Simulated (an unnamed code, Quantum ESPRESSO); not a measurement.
# Gate doping of honeycomb AsSb, 1 layer, part 2 of 7

Aim: where the induced charge goes and how the bands change when honeycomb AsSb, 1 layer is doped by a gate.

Quantum ESPRESSO 7.5; plane-wave DFT, PBE, GBRV ultrasoft pseudopotentials; geometry by the unnamed code with PAW datasets.

So far: Set-up; Geometry from the unnamed code.

## 3. SCF with pw.x: neutral sheet, no gate

The neutral sheet is the reference for densities and bands.

Level of this step: plane-wave DFT, PBE, GBRV ultrasoft pseudopotentials (Quantum ESPRESSO 7.5).

g0.in

```
&control
  prefix = 'g0'
  outdir = './out'
  pseudo_dir = './pseudo'
  calculation = 'scf'
  tprnfor = .true.
  tefield = .true.
  dipfield = .true.
/
&system
  ibrav = 0
  nat = 2
  ntyp = 2
  ecutwfc = 40
  ecutrho = 200
  occupations = 'smearing'
  smearing = 'fd'
  degauss = 0.004
  edir = 3
  emaxpos = 0.234599
  eopreg = 0.01
  eamp = 0.0
  nbnd = 16
/
&electrons
  conv_thr = 1e-07
  mixing_beta = 0.4
  electron_maxstep = 120
  mixing_mode = 'local-TF'
/
ATOMIC_SPECIES
  Sb  121.7600  sb_pbe_v1.4.uspp.F.UPF
  As  74.9216  as_pbe_v1.uspp.F.UPF
CELL_PARAMETERS angstrom
  3.86416307856047 0.00000000000000 -0.00000000000000
  -1.93208153928023 3.34646339039925 0.00000000000000
  -0.00000000000000 0.00000000000000 23.52000000000000
ATOMIC_POSITIONS crystal
  Sb  0.666666666667 0.333333333333 0.467921245202
  As  0.333333333333 0.666666666667 0.532078754798
K_POINTS automatic
  12 12 1 0 0 0
```

Command:

```console
$ OMP_NUM_THREADS=1 mpirun -n 4 pw.x -nk 4 -in g0.in > g0.out
```

What it wrote:

```text
Program PWSCF v.7.5 starts
[citation notice left out]

     Parallel version (MPI & OpenMP), running on       4 processor cores
     Number of MPI processes:                 4
     Threads/MPI process:                     1

     MPI processes distributed on     1 nodes
[...]
Current dimensions of program PWSCF are:
     Max number of different atomic species (ntypx) = 10
     Max number of k-points (npk) =  40000
     Max angular momentum in pseudopotentials (lmaxx) =  4
     Presently no symmetry can be used with electric field

     K-points division:     npool     =       4
     Subspace diagonalization in iterative solution of the eigenvalue problem:
     a serial algorithm will be used

     G-vector sticks info
     --------------------
     sticks:   dense  smooth     PW     G-vecs:    dense   smooth      PW
     Sum         745     583    199                98313    70205   12923

     Using Slab Decomposition

     bravais-lattice index     =            0
     lattice parameter (alat)  =       7.3022  a.u.
     unit-cell volume          =    2052.4635 (a.u.)^3
     number of atoms/cell      =            2
     number of atomic types    =            2
     number of electrons       =        20.00
     number of Kohn-Sham states=           16
     kinetic-energy cutoff     =      40.0000  Ry
     charge density cutoff     =     200.0000  Ry
     scf convergence threshold =      1.0E-07
     mixing beta               =       0.4000
     number of iterations used =            8  local-TF  mixing
     Exchange-correlation= SLA  PW   PBE  PBE
                           (   1   4   3   4   0   0   0)

     celldm(1)=   7.302210  celldm(2)=   0.000000  celldm(3)=   0.000000
     celldm(4)=   0.000000  celldm(5)=   0.000000  celldm(6)=   0.000000

     crystal axes: (cart. coord. in units of alat)
               a(1) = (   1.000000   0.000000  -0.000000 )
               a(2) = (  -0.500000   0.866025   0.000000 )
               a(3) = (  -0.000000   0.000000   6.086700 )

     reciprocal axes: (cart. coord. in units 2 pi/alat)
               b(1) = (  1.000000  0.577350  0.000000 )
               b(2) = ( -0.000000  1.154701 -0.000000 )
               b(3) = (  0.000000  0.000000  0.164293 )

     PseudoPot. # 1 for Sb read from file:
     ./pseudo/sb_pbe_v1.4.uspp.F.UPF
     Pseudo is Ultrasoft + core correction, Zval = 15.0
     Generated by new atomic code, or converted to UPF format
     Using radial grid of  891 points,  6 beta functions with:
                l(1) =   0
                l(2) =   0
                l(3) =   1
                l(4) =   1
                l(5) =   2
                l(6) =   2
     Q(r) pseudized with  8 coefficients,  rinner =    1.350   1.350   1.350
                                                       1.350   1.350

     PseudoPot. # 2 for As read from file:
     ./pseudo/as_pbe_v1.uspp.F.UPF
     Pseudo is Ultrasoft + core correction, Zval =  5.0
     Generated by new atomic code, or converted to UPF format
     Using radial grid of  875 points,  6 beta functions with:
                l(1) =   0
                l(2) =   0
                l(3) =   1
                l(4) =   1
                l(5) =   2
                l(6) =   2
     Q(r) pseudized with  8 coefficients,  rinner =    1.300   1.300   1.300
                                                       1.300   1.300

     atomic species   valence    mass     pseudopotential
     Sb               15.00   121.76000     Sb( 1.00)
     As                5.00    74.92160     As( 1.00)

     No symmetry found

   Cartesian axes

     site n.     atom                  positions (alat units)
         1        Sb     tau(   1) = (   0.5000000   0.2886751   2.8480961  )
         2        As     tau(   2) = (  -0.0000000   0.5773503   3.2386036  )

     number of k points=    74  Fermi-Dirac smearing, width (Ry)=  0.0040
                       cart. coord. in units 2pi/alat
        k(    1) = (   0.0000000   0.0000000   0.0000000), wk =   0.0138889
        k(    2) = (   0.0000000   0.0962250   0.0000000), wk =   0.0277778
        k(    3) = (   0.0000000   0.1924501   0.0000000), wk =   0.0277778
        k(    4) = (   0.0000000   0.2886751   0.0000000), wk =   0.0277778
        k(    5) = (   0.0000000   0.3849002   0.0000000), wk =   0.0277778
        k(    6) = (   0.0000000   0.4811252   0.0000000), wk =   0.0277778
        k(    7) = (   0.0000000  -0.5773503   0.0000000), wk =   0.0138889
        k(    8) = (   0.0833333   0.0481125   0.0000000), wk =   0.0277778
        k(    9) = (   0.0833333   0.1443376   0.0000000), wk =   0.0277778
        k(   10) = (   0.0833333   0.2405626   0.0000000), wk =   0.0277778
[...]
k(   74) = (  -0.5000000  -0.8660254   0.0000000), wk =   0.0138889

     Dense  grid:    98313 G-vectors     FFT dimensions: (  36,  36, 216)

     Smooth grid:    70205 G-vectors     FFT dimensions: (  30,  30, 180)

     Initial potential from superposition of free atoms

     starting charge      18.9997, renormalised to      20.0000

     negative rho (up, down):  5.281E-04 0.000E+00

     Adding external electric field

     Computed dipole along edir(3) :
        Dipole               -0.7499 Ry au,         -1.9060 Debye
        Dipole field         -0.0046 Ry au,

        Potential amp.        0.4040 Ry
        Total length         44.0019 bohr

     Starting wfcs are   13 randomized atomic wfcs +    3 random wfcs

     Self-consistent Calculation

     iteration #  1     ecut=    40.00 Ry     beta= 0.40
     Davidson diagonalization with overlap
     ethr =  1.00E-02,  avg # of iterations =  7.2

     negative rho (up, down):  1.373E-02 0.000E+00

     Adding external electric field

     Computed dipole along edir(3) :
        Dipole               -0.3765 Ry au,         -0.9570 Debye
        Dipole field         -0.0023 Ry au,

        Potential amp.        0.2029 Ry
        Total length         44.0019 bohr

     total energy              =    -225.35908811 Ry
     estimated scf accuracy    <       0.92991747 Ry

     iteration #  2     ecut=    40.00 Ry     beta= 0.40
[...]
negative rho (up, down):  3.432E-02 0.000E+00

[...]
negative rho (up, down):  3.089E-02 0.000E+00

[...]
Dipole                0.4445 Ry au,          1.1299 Debye
[...]
total energy              =    -225.22054386 Ry
     estimated scf accuracy    <       0.00437534 Ry

     iteration #  6     ecut=    40.00 Ry     beta= 0.40
[...]
negative rho (up, down):  2.353E-02 0.000E+00

[...]
Dipole                0.4121 Ry au,          1.0474 Debye
[...]
total energy              =    -225.21930209 Ry
     estimated scf accuracy    <       0.00368260 Ry

     iteration #  7     ecut=    40.00 Ry     beta= 0.40
[...]
negative rho (up, down):  1.600E-02 0.000E+00

[...]
Dipole                0.2105 Ry au,          0.5350 Debye
[...]
total energy              =    -225.21777228 Ry
     estimated scf accuracy    <       0.00278939 Ry

     iteration #  8     ecut=    40.00 Ry     beta= 0.40
[...]
negative rho (up, down):  1.040E-02 0.000E+00

[...]
Dipole                0.0266 Ry au,          0.0676 Debye
[...]
total energy              =    -225.21697153 Ry
     estimated scf accuracy    <       0.00201516 Ry

     iteration #  9     ecut=    40.00 Ry     beta= 0.40
[...]
negative rho (up, down):  8.804E-03 0.000E+00

[...]
Dipole               -0.0347 Ry au,         -0.0882 Debye
[...]
total energy              =    -225.21680960 Ry
     estimated scf accuracy    <       0.00047552 Ry

     iteration # 10     ecut=    40.00 Ry     beta= 0.40
[...]
c_bands:  1 eigenvalues not converged
[...]
negative rho (up, down):  2.647E-03 0.000E+00

[...]
Dipole               -0.0256 Ry au,         -0.0652 Debye
[...]
total energy              =    -225.21671086 Ry
     estimated scf accuracy    <       0.00015050 Ry

     iteration # 11     ecut=    40.00 Ry     beta= 0.40
[...]
negative rho (up, down):  2.846E-03 0.000E+00

[...]
Dipole               -0.0358 Ry au,         -0.0911 Debye
[...]
total energy              =    -225.21672916 Ry
     estimated scf accuracy    <       0.00006886 Ry

     iteration # 12     ecut=    40.00 Ry     beta= 0.40
[...]
negative rho (up, down):  7.285E-04 0.000E+00

[...]
Dipole               -0.0453 Ry au,         -0.1151 Debye
[...]
total energy              =    -225.21671766 Ry
     estimated scf accuracy    <       0.00001828 Ry

     iteration # 13     ecut=    40.00 Ry     beta= 0.40
[...]
negative rho (up, down):  4.591E-04 0.000E+00

[...]
Dipole               -0.0444 Ry au,         -0.1128 Debye
[...]
total energy              =    -225.21671612 Ry
     estimated scf accuracy    <       0.00000160 Ry

     iteration # 14     ecut=    40.00 Ry     beta= 0.40
[...]
negative rho (up, down):  4.318E-04 0.000E+00

[...]
Dipole               -0.0457 Ry au,         -0.1161 Debye
[...]
total energy              =    -225.21671640 Ry
     estimated scf accuracy    <       0.00000096 Ry

     iteration # 15     ecut=    40.00 Ry     beta= 0.40
[...]
negative rho (up, down):  3.858E-04 0.000E+00

[...]
Dipole               -0.0461 Ry au,         -0.1171 Debye
[...]
total energy              =    -225.21671617 Ry
     estimated scf accuracy    <       0.00000034 Ry

     iteration # 16     ecut=    40.00 Ry     beta= 0.40
[...]
negative rho (up, down):  3.804E-04 0.000E+00

[...]
Dipole               -0.0474 Ry au,         -0.1206 Debye
[...]
End of self-consistent calculation

          k = 0.0000 0.0000 0.0000 (  8819 PWs)   bands (ev):

   -31.4254 -31.4254 -31.3563 -31.3563 -31.3386 -15.2695  -9.6349  -3.4761
    -2.9665  -2.9665  -1.2262   0.3557   0.3557   1.5830   1.9164   2.3637

          k = 0.0000 0.0962 0.0000 (  8851 PWs)   bands (ev):

   -31.4255 -31.4242 -31.3569 -31.3564 -31.3380 -15.1894  -9.6267  -3.7352
    -3.4381  -3.1405  -0.6579   0.1896   0.5242   1.6940   2.0140   2.4562

          k = 0.0000 0.1925 0.0000 (  8799 PWs)   bands (ev):

   -31.4259 -31.4211 -31.3585 -31.3568 -31.3363 -14.9524  -9.6398  -4.8807
    -3.5344  -3.3638  -0.8542   0.6685   0.8552   1.9963   2.2864   2.7178

          k = 0.0000 0.2887 0.0000 (  8787 PWs)   bands (ev):

   -31.4265 -31.4169 -31.3606 -31.3573 -31.3338 -14.5705  -9.7939  -5.7706
    -3.9595  -3.3859  -1.3410   0.9099   1.0898   2.3337   2.7164   3.1484

          k = 0.0000 0.3849 0.0000 (  8751 PWs)   bands (ev):

   -31.4272 -31.4126 -31.3628 -31.3578 -31.3314 -14.0751 -10.2154  -6.1778
    -4.3091  -3.6890  -1.4637   0.5521   1.1616   2.8420   3.1512   3.6255

          k = 0.0000 0.4811 0.0000 (  8740 PWs)   bands (ev):

   -31.4277 -31.4095 -31.3643 -31.3581 -31.3295 -13.5561 -10.7927  -6.1668
    -4.5332  -4.1487  -1.2967   0.1409   1.1509   2.9006   3.7376   4.3063

[...]
the Fermi energy is    -2.2455 ev

!    total energy              =    -225.21671614 Ry
     estimated scf accuracy    <       0.00000008 Ry
     smearing contrib. (-TS)   =      -0.00000001 Ry
     internal energy E=F+TS    =    -225.21671614 Ry

     The total energy is F=E-TS. E is the sum of the following terms:
     one-electron contribution =    -707.01835800 Ry
     hartree contribution      =     356.08855429 Ry
     xc contribution           =     -75.51512027 Ry
     ewald contribution        =     201.22819407 Ry
     electric field correction =       0.00001378 Ry

     convergence has been achieved in  16 iterations

     negative rho (up, down):  3.804E-04 0.000E+00

     Forces acting on atoms (cartesian axes, Ry/au):

     atom    1 type  1   force =     0.00000036    0.00000034   -0.00238123
     atom    2 type  2   force =    -0.00000036   -0.00000034    0.00238123

     Total force =     0.003368     Total SCF correction =     0.001252
     SCF correction compared to forces is large: reduce conv_thr to get better values

[...]
=------------------------------------------------------------------------------=
   JOB DONE.
=------------------------------------------------------------------------------=
[key lines of the parts left out:]
Dipole field         -0.0003 Ry au,
```

This step gave:

| Property | Result |
| --- | --- |
| free energy | -3064.2295 eV |
| Fermi energy | -2.245 eV |
| dipole along the normal | -0.02511 e·Å |
| valence top, on the run's zero | -2.967 eV |
| conduction bottom, on the run's zero | -1.464 eV |
| gap by band count | 1.503 eV |

The run needed 16 iterations to bring the estimated error under 1e-07 Ry.

## 4. Valence density

plot_num = 0 writes the valence density.

g0.rho.in

```
&inputpp
  prefix = 'g0'
  outdir = './out'
  filplot = 'g0.rho.dat'
  plot_num = 0
/
```

Command:

```console
$ OMP_NUM_THREADS=1 mpirun -n 4 pp.x -in g0.rho.in > g0.rho.out
```

What it wrote:

```text
[banner, memory and clock lines left out]
Program POST-PROC v.7.5 starts

          URL

     ./out/g0.save/

     IMPORTANT: XC functional enforced from input :
     Exchange-correlation= PBE
                           (   1   4   3   4   0   0   0)
     Any further DFT definition will be discarded
     Please, verify this is what you really want

     negative rho (up, down):  3.804E-04 0.000E+00

     Adding external electric field

     Computed dipole along edir(3) :
        Dipole               -0.0474 Ry au,         -0.1206 Debye
        Dipole field         -0.0003 Ry au,

        Potential amp.        0.0256 Ry
        Total length         44.0019 bohr

     Calling punch_plot, plot_num =   0
     Writing data to file  g0.rho.dat
     Message from routine chdens:
     namelist plot not found or invalid, exiting
```

This step gave:

```
electrons by integration : 20.00 e
```

Mean over planes. Table of valence density, planar mean by z:

| z (Å) | valence density, planar mean (e/Å³) |
| --- | --- |
| 7 | 5.9e-5 |
| 8 | 7.6e-4 |
| 9 | 0.0101 |
| 10 | 0.116 |
| 11 | 1.11 |
| 12 | 0.291 |
| 13 | 0.182 |
| 14 | 0.0255 |
| 15 | 0.00162 |
| 16 | 1.1e-4 |

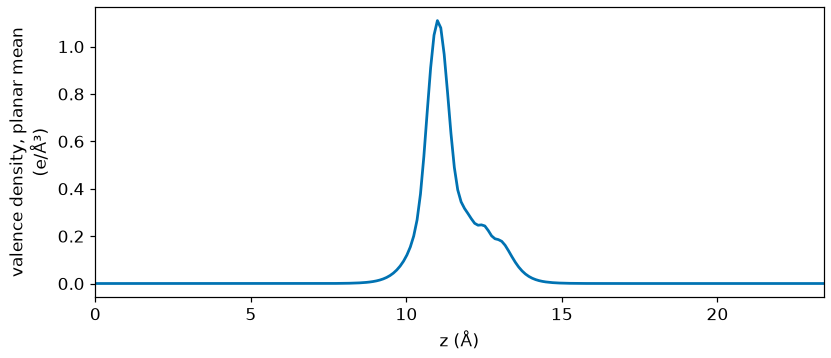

Valence density, planar mean against z.

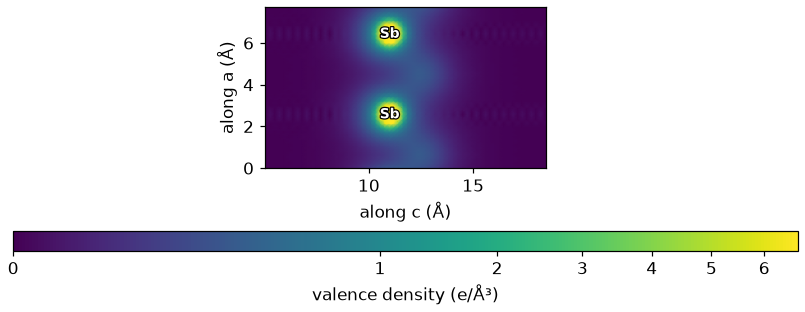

Valence density in the ca plane at fractional y = 0.333, with atoms of Sb within 0.2 Å of it. It is the smooth field of the valence electrons, not physical close to the nuclei. The colour scale is stretched toward low values. The far vacuum is left out of the map.

## 5. Potential by pp.x

The neutral sheet's potential is written as the reference.

g0.pot.in

```
&inputpp
  prefix = 'g0'
  outdir = './out'
  filplot = 'g0.pot.dat'
  plot_num = 11
/
```

Command:

```console
$ OMP_NUM_THREADS=1 mpirun -n 4 pp.x -in g0.pot.in > g0.pot.out
```

(Continued in part 3 of 7.)

[Logs are printed without paths, hosts, clocks, repeated set-up lines and the standing remarks that a program may print on its own settings, such as how far it seeks lower states.]

[Hosts, paths, dates, database ids (printed as entryN), source tags and the programs' standing remarks are cut or masked in the printed files.]

[Maps of the electrostatic potential energy from the unnamed code leave out the sawtooth potential of an applied field or a dipole correction, so their vacuum need not be flat; planar profiles and work functions include it.]
